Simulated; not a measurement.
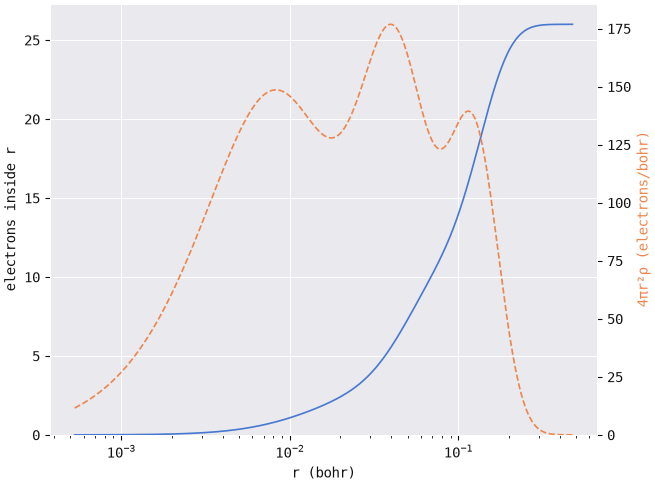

The Am⁶⁹⁺ ion in the configuration [Ar] 3d8 (3d3/2: 4, 3d5/2: 4). Level of theory: Dirac Kohn-Sham, LDA (Slater exchange, Perdew-Wang correlation), spin-unpolarised, spherical densities, finite nucleus. Computed with the in-house radial solver.

The plot shows the number of electrons inside radius r (solid) and the radial density 4πr²ρ (dashed).

What does the plot show?

The count levels off at 26 electrons. Half of them lie within 0.0928 bohr, 90 % within 0.183 bohr and 99 % within 0.262 bohr. The radial density has minima at 0.0176 and 0.0780 bohr, where the count stands at 2.1 and 11.1; these part the shells that the density resolves.

Run time: the run behind this took 0.04 s of wall time on one thread (processor not recorded).
